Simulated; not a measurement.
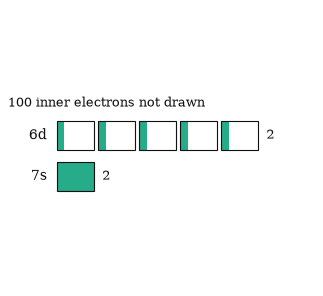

Fig. 1: The outer shells as the input fills them: a box for each of the 2l + 1 orbitals, shaded by the share of the shell that is filled, with the electron count at the right.

## Atomic calculation for Bh³⁺

System: the Bh³⁺ ion in the configuration [Rn] 5f14 6d2 7s2.
Method: scalar-relativistic Kohn-Sham, r2SCAN, spin-unpolarised, spherical densities, finite nucleus (the in-house radial solver).

**Input file**
```
Z 107
configuration [Rn] 5f14 6d2 7s2
relativity scalar-relativistic
functional r2scan,r2scan
spin unpolarised
nucleus finite rms 5.9733 fm
c 137.035999084
```

Energies in input and log are in hartree, lengths in bohr (the nuclear radius in fm).

Launched within a batch (the task file carries these settings):
```bash
python <driver script> task.json out
```

**Log**
```
1s      1   2.0000       -6249.98962287
2s      1   2.0000       -1246.83220509
2p      1   6.0000        -966.47505633
3s      1   2.0000        -331.22107340
3p      1   6.0000        -255.68075970
3d      1  10.0000        -205.08726149
4s      1   2.0000         -93.15416187
4p      1   6.0000         -68.60632879
4d      1  10.0000         -49.23937701
4f      1  14.0000         -30.59899565
5s      1   2.0000         -23.81035637
5p      1   6.0000         -15.82513684
5d      1  10.0000          -8.93610213
5f      1  14.0000          -2.59064692
6s      1   2.0000          -4.87473608
6p      1   6.0000          -2.84780366
6d      1   2.0000          -1.24198028
7s      1   2.0000          -1.22164734
Etot -41482.98760513138
Ekin 52913.97777690125
Encl -108648.15488686642
Eh 14874.992865151955
Exc -623.8033603181531
err 1.0487439574902367e-05
it 11
```

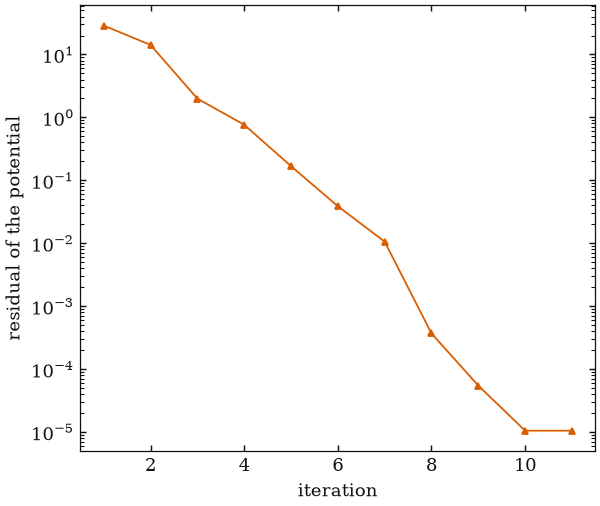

Fig. 2: Convergence: residual of the potential against the iteration. The residual falls almost steadily, with no more than small rises or pauses. It goes from 29 to 1.0×10⁻⁵ in 11 steps.

**Orbitals**

| orbital | occupation | energy (eV) | ⟨r⟩ (bohr) | outer maximum (bohr) |
| --- | --- | --- | --- | --- |
| 1s | 2 | −170070.9 | 0.01069 | 0.00594 |
| 2s | 2 | −33928.0 | 0.04482 | 0.0375 |
| 2p | 6 | −26299.1 | 0.04411 | 0.0339 |
| 3s | 2 | −9013.0 | 0.1164 | 0.108 |
| 3p | 6 | −6957.4 | 0.1246 | 0.115 |
| 3d | 10 | −5580.7 | 0.1146 | 0.0947 |
| 4s | 2 | −2534.9 | 0.2488 | 0.239 |
| 4p | 6 | −1866.9 | 0.2754 | 0.263 |
| 4d | 10 | −1339.9 | 0.2845 | 0.266 |
| 4f | 14 | −832.641 | 0.2720 | 0.225 |
| 5s | 2 | −647.913 | 0.4983 | 0.480 |
| 5p | 6 | −430.624 | 0.5705 | 0.544 |
| 5d | 10 | −243.164 | 0.6493 | 0.600 |
| 6s | 2 | −132.648 | 1.051 | 0.977 |
| 6p | 6 | −77.493 | 1.309 | 1.18 |
| 5f | 14 | −70.495 | 0.8249 | 0.685 |
| 6d | 2 | −33.796 | 1.842 | 1.56 |
| 7s | 2 | −33.243 | 2.423 | 2.23 |

**Slater integrals of the outer shells (hartree)**

| integral | value |
| --- | --- |
| F0(7s,7s) | 0.3710 |
| F0(7s,6d) | 0.4117 |
| G2(7s,6d) | 0.1461 |
| F0(7s,5f) | 0.4689 |
| G3(7s,5f) | 0.0247 |
| F0(7s,6p) | 0.4437 |
| G1(7s,6p) | 0.0542 |
| F0(6d,6d) | 0.4895 |

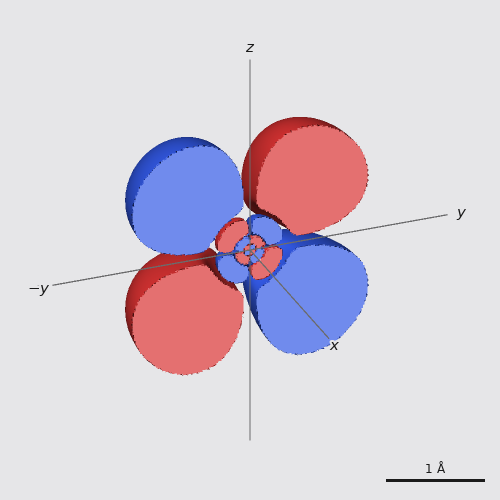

Fig. 3: One occupied orbital is shown. The surface of constant |ψ| that holds about 85 % of the electron is drawn, red where ψ is positive and blue where it is negative, with the half in front of the yz plane cut away and the cut face painted. The radial function comes from the spherical calculation and is multiplied by a real spherical harmonic; the overall sign is chosen so that the largest lobe of P(r) is positive; at the scalar-relativistic level it is the large component. It is 6d(yz). It has the nodal planes xy and xz and 3 radial nodes, at r = 0.126, 0.324 and 0.781 bohr. The outermost maximum of P² lies at 1.56 bohr, ⟨r⟩ = 1.84 bohr, 90 % of the charge lies within 2.72 bohr, and the eigenvalue is −33.8 eV, with 2 electrons in the shell.

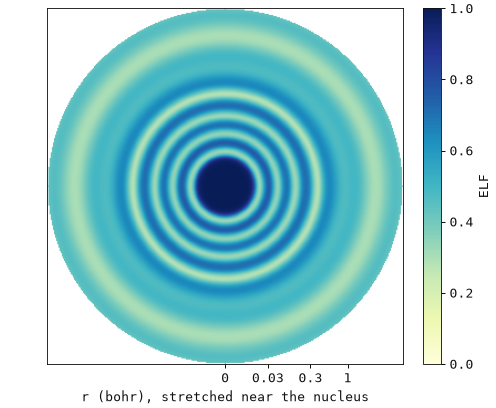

Fig. 4: The electron localisation function as a disc about the nucleus, with the radius drawn as r to the power 0.3. Rings of low ELF, its minima, lie near r = 0.015, 0.060, 0.16, 0.40, 0.95 and 2.0 bohr and part the shells. Its maxima away from the nucleus lie near 0.032 bohr (0.75), 0.10 bohr (0.70), 0.25 bohr (0.71), 0.59 bohr (0.65), 1.2 bohr (0.49) and 3.1 bohr (0.46).

**Summary**

- outcome: converged
- total energy: −41482.9876 hartree
- kinetic energy: 52913.9778 hartree
- electron–nucleus energy: −108648.1549 hartree
- Hartree energy: 14874.9929 hartree
- exchange–correlation energy: −623.803360 hartree
- radius at density 0.001 e/bohr³: 3.91 bohr
- SCF iterations: 11
- hardware: 1 thread of Arm Neoverse N1, 45 GiB of memory available, shared host

Run time: the run behind this took 0.22 s of wall time on one thread of Arm Neoverse N1. The machine was shared with other jobs, which can slow a run.
